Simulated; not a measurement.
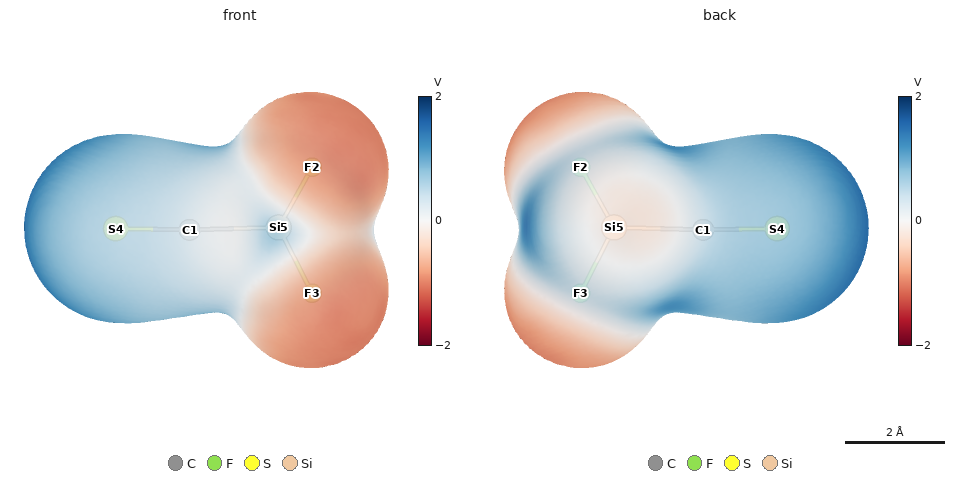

Figure. CF$_{2}$SSi. The molecular electrostatic potential painted on the density surface at 0.002 e/bohr³, seen from the front and from behind; the colour scale runs from red (negative) to blue (positive).

Geometry: B3LYP-D3(BJ)/def2-SVP.

These are results of isolated molecule in a Gaussian basis; Kohn-Sham density functional theory, functional PBE0, not measurements.

| atom | x (Å) | y (Å) | z (Å) |
| --- | --- | --- | --- |
| C | -0.1178 | 0.9932 | -1.4587 |
| F | -1.6215 | -0.8071 | 0.0830 |
| F | -1.9779 | -0.8535 | -2.4625 |
| S | 1.1209 | 1.8954 | -1.6491 |
| Si | -0.8008 | -0.8087 | -1.3300 |

### Where is the surface potential most negative and most positive?

The most negative region (about −1.0 V, or −23 kcal/mol for a unit charge) lies over F2 and F3, the most positive (about +1.5 V, or +35 kcal/mol for a unit charge) over S4 and Si5.

Timing: the run behind this (5 atoms in its input) took 12 s (wall time) on one thread of Arm Neoverse V1. The host was shared, so the time is rough. The program was a development build.
